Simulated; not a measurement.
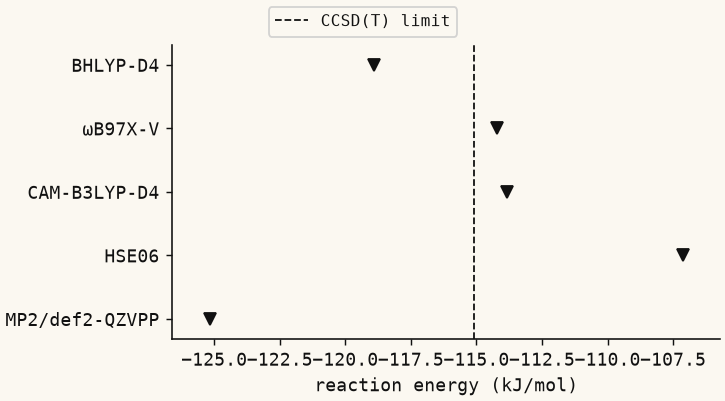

Electronic reaction energy of ZnAlH₂OF ([OH][Al]([F])[ZnH]) + HBr (Br) → AlHOBrF ([OH][Al]([F])[Br]) + ZnH₂ ([ZnH2]) (SMILES in brackets) at several levels (functionals in def2-TZVPP unless a basis is named), isolated molecules at PBE0-D4 triple-zeta geometries, minima by their frequencies, no zero-point or thermal terms. The line is frozen-core CCSD(T) at the basis limit (MP2 extrapolated from triple and quadruple zeta, plus CCSD(T) less MP2 in a smaller set). Choice of cores on heavy atoms: Zn/Cu 3s3p. No dispersion term is added to HSE06. The distance of MP2/def2-QZVPP to the limit includes basis error.

Question: Which level comes closest to the line (CCSD(T) limit), and which misses most?

Answer: Closest ωB97X-V (−114.2 kJ/mol), against −115.1 kJ/mol; farthest MP2/def2-QZVPP (−125.2 kJ/mol).

Question: What do zero-point energy and temperature add?

Answer: Zero-point change 0.9 kJ/mol; at 298.15 K and 1 bar the CCSD(T) limit plus thermal terms gives an enthalpy of reaction of −116.1 and a free energy of −111.8 kJ/mol (harmonic PBE0-D4 modes, ideal gas).

Known limits of this run: no scalar relativity up to krypton; outer-core shells are correlated without core-valence functions, which makes the correlated values less sure.
